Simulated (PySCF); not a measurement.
**AlCl (aluminium monochloride) at FCI/STO-6G**

What is the vertical singlet–triplet gap of AlCl (aluminium monochloride) at FCI/STO-6G? 

The calculation is run with PySCF 2.14.0.

15 further runs of the same task are left out: 4 that didn't finish, 11 set aside as unsound or not needed.

## 1. Starting point

AlCl has 2 atoms, charge 0, and is taken as a singlet. As SMILES, `[Al][Cl]`. Geometry: the measured bond length.

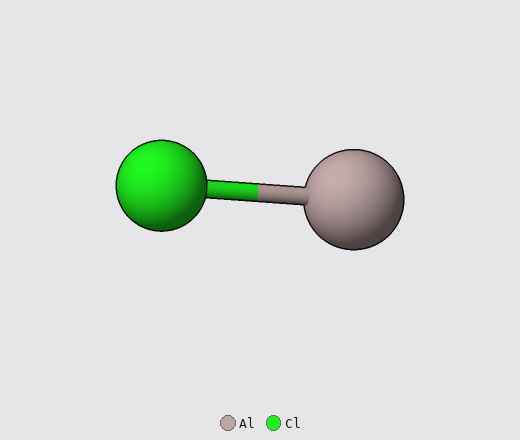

The structure, seen from a chosen angle (aluminium light grey, chlorine green).

## 2. The energy at FCI/STO-6G

Input file job.py:

```python
from pyscf import gto, mcscf
from pyscf import fci

mol = gto.M(
    atom='''
Al       0.000000       0.000000       0.000000
Cl       0.000000       0.000000       2.130113
''',
    max_memory=1860,
    spin=0,
    basis='sto-6g',
    verbose=4,
    charge=0,
)

hf = mol.RHF()
hf.conv_tol = 1e-10
hf.kernel()
if not hf.converged:
    hf = hf.newton().run(hf.mo_coeff, hf.mo_occ)

cas = mcscf.CASCI(hf, hf.mo_coeff.shape[-1] - 10, (mol.nelec[0] - 10, mol.nelec[1] - 10))  # full CI above the frozen core
cas.fcisolver = fci.direct_spin0.FCI(mol)  # even spin states alone
cas.kernel()
print('<S^2> = %.4f' % cas.fcisolver.spin_square(cas.ci, cas.ncas, cas.nelecas)[0])
energy = cas.e_tot
print('Final energy', energy)
```

Run with:

```
$ OMP_NUM_THREADS=1 python job.py
```

The log of the run:

```text
PySCF version 2.14.0

[INPUT] num. atoms = 2
[INPUT] num. electrons = 30
[INPUT] charge = 0
[INPUT] spin (= nelec alpha-beta = 2S) = 0
[INPUT] symmetry False subgroup None
[INPUT] Mole.unit = angstrom
[INPUT] Symbol           X                Y                Z      unit          X                Y                Z       unit  Magmom
[INPUT]  1 Al     0.000000000000   0.000000000000   0.000000000000 AA    0.000000000000   0.000000000000   0.000000000000 Bohr   0.0
[INPUT]  2 Cl     0.000000000000   0.000000000000   2.130113000000 AA    0.000000000000   0.000000000000   4.025330184376 Bohr   0.0

nuclear repulsion = 54.9023284742734
number of shells = 10
number of NR pGTOs = 108
number of NR cGTOs = 18
basis = sto-6g
ecp = {}

******** <class 'pyscf.scf.hf.RHF'> ********
method = RHF
initial guess = minao
damping factor = 0
level_shift factor = 0
DIIS = <class 'pyscf.scf.diis.CDIIS'>
diis_start_cycle = 1
diis_space = 8
diis_damp = 0
SCF conv_tol = 1e-10
SCF conv_tol_grad = None
SCF max_cycles = 50
direct_scf = True
direct_scf_tol = 1e-13
Set gradient conv threshold to 1e-05
Initial guess from minao.
init E= -698.496043219875
  HOMO = -0.230713472979082  LUMO = 0.217422122695417  gap/eV = 12.19439
cycle= 1 E= -698.99973679911  delta_E= -0.504  |g|= 0.171  |ddm|= 1.55
  HOMO = -0.223365612242055  LUMO = 0.294289748477272  gap/eV = 14.08612
cycle= 2 E= -699.022072657385  delta_E= -0.0223  |g|= 0.0235  |ddm|= 0.543
  HOMO = -0.217100798979956  LUMO = 0.320770996467827  gap/eV = 14.63624
cycle= 3 E= -699.022409165994  delta_E= -0.000337  |g|= 0.00493  |ddm|= 0.0677
  HOMO = -0.217249002530731  LUMO = 0.320577978899589  gap/eV = 14.63502
cycle= 4 E= -699.022432816074  delta_E= -2.37e-05  |g|= 0.00121  |ddm|= 0.0178
  HOMO = -0.217237400997805  LUMO = 0.320497180368701  gap/eV = 14.63250
cycle= 5 E= -699.022434470578  delta_E= -1.65e-06  |g|= 0.000158  |ddm|= 0.00514
  HOMO = -0.217215524994447  LUMO = 0.32051282515489  gap/eV = 14.63233
cycle= 6 E= -699.022434493556  delta_E= -2.3e-08  |g|= 3.92e-06  |ddm|= 0.000565
  HOMO = -0.217215221131532  LUMO = 0.320513700398283  gap/eV = 14.63235
cycle= 7 E= -699.022434493562  delta_E= -6.25e-12  |g|= 3.28e-07  |ddm|= 7.49e-06
  HOMO = -0.217215211500697  LUMO = 0.320513684666817  gap/eV = 14.63235
Extra cycle  E= -699.022434493562  delta_E= 2.27e-13  |g|= 6.07e-08  |ddm|= 6.06e-07
converged SCF energy = -699.022434493562

******** <class 'pyscf.mcscf.casci.CASCI'> ********
CAS (5e+5e, 8o), ncore = 10, nvir = 0
natorb = False
canonicalization = True
sorting_mo_energy = False
******** <class 'pyscf.fci.direct_spin0.FCISolver'> ********
max. cycles = 100
conv_tol = 1e-10
davidson only = False
linear dependence = 1e-14
level shift = 0.001
max iter space = 12
nroots = 1
pspace_size = 400
spin = None
Density matrix diagonal elements [1.9988512  1.97675243 1.99691997 1.99691997 1.93207508 0.04086799
 0.04086799 0.01674537]
CASCI converged
CASCI E = -699.060884135683  E(CI) = -21.6266359179115  S^2 = 0.0000000
<S^2> = 0.0000
Final energy -699.060884135683
```

Wall time 0.8 s (1 thread of Arm Neoverse V2, shared host); peak memory 0.12 GiB.

## 3. The triplet, same level

Input file start.xyz:

```xyz
2
AlCl
Al     0.000000     0.000000     0.000000
Cl     0.000000     0.000000     2.130113
```

Input file job.py:

```python
from pyscf import gto, scf, mcscf

molecule = gto.Mole()
molecule.atom = 'start.xyz'
molecule.max_memory = 1860
molecule.verbose = 3
molecule.spin = 2
molecule.basis = 'sto-6g'
molecule.build()

mf = scf.ROHF(molecule)
mf.conv_tol = 1e-10
mf.kernel()
if not mf.converged:
    mf = mf.newton().run(mf.mo_coeff, mf.mo_occ)

cas = mcscf.CASCI(mf, mf.mo_coeff.shape[-1] - 10, (molecule.nelec[0] - 10, molecule.nelec[1] - 10))  # full CI above the frozen core
cas.fix_spin_(ss=2.0)
cas.kernel()
etot = cas.e_tot
print(f'total energy: {etot:.8f} hartree')
```

Run with:

```
$ OMP_NUM_THREADS=1 python job.py
```

The log of the run:

```text
converged SCF energy = -698.88050444157
CASCI E = -698.893062733078  E(CI) = -21.4605371196495  S^2 = 2.0000000
total energy: -698.89306273 hartree
```

Run time: 0.76 s. Hardware: 1 thread of Arm Neoverse V2, shared host; peak memory 0.12 GiB.

## 4. What came out

At FCI/STO-6G, 10 core orbitals frozen:

```
                                             quantity          value
                                singlet: total energy  -699.06088 Eh
        singlet: dipole moment (Hartree–Fock density)         4.34 D
         singlet: HOMO energy (Hartree–Fock orbitals)       -5.91 eV
         singlet: LUMO energy (Hartree–Fock orbitals)        8.72 eV
       singlet: HOMO–LUMO gap (Hartree–Fock orbitals)       14.63 eV
singlet: correlation energy (10 core orbitals frozen)      -38.4 mEh
                                triplet: total energy  -698.89306 Eh
        triplet: dipole moment (Hartree–Fock density)         5.25 D
triplet: correlation energy (10 core orbitals frozen)      -12.6 mEh
     vertical energy of the triplet above the singlet       4.567 eV
```

In words: At this shape the triplet lies 4.57 eV (105 kcal/mol) above the singlet. In a minimal basis such a difference can be off by several eV, whatever the method.
